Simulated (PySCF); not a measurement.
```xyz
10
charge 0, multiplicity 1
Ge   -0.9800    0.4680   -0.1485
N     0.2135   -0.9196    0.6645
H    -1.4827    0.0880   -1.4974
H    -2.1488    0.1691    0.7980
H    -0.5695    1.8581    0.2058
H     1.0841   -0.6579   -0.1038
S     1.4598    0.3849   -1.4485
H     0.4648   -0.7764    1.6381
H    -0.1182   -1.8734    0.5583
H     2.0771    1.2593   -0.6666
```

Geometry: start.

Work out the structure from the coordinates.

Formula GeH7NS. Judged by distances it falls into 2 fragments: GeH6N, HS.

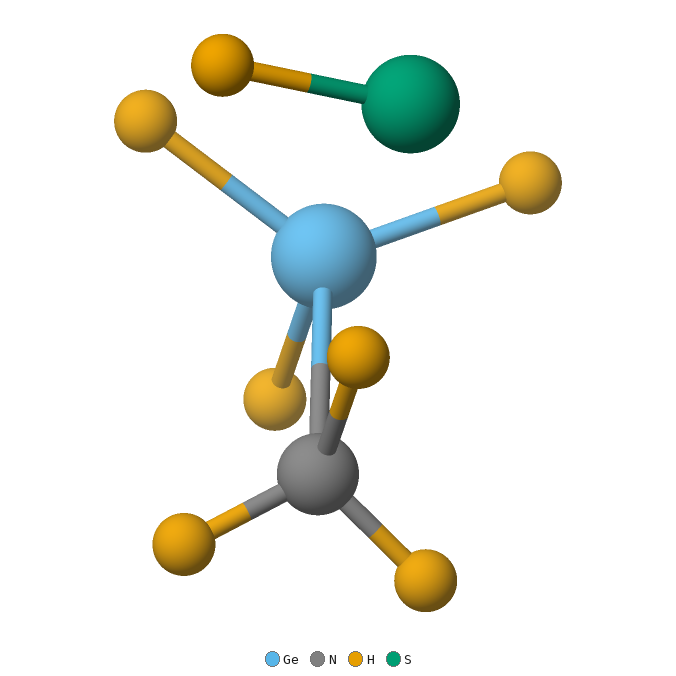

Source: calculation with PySCF.

Cost: the PBE0-D4/def2-SVP run behind this (10 atoms in its input) took 3.6 min of wall time on 4 threads of Intel Xeon at 2.5 GHz. The host was shared, so the time is rough.
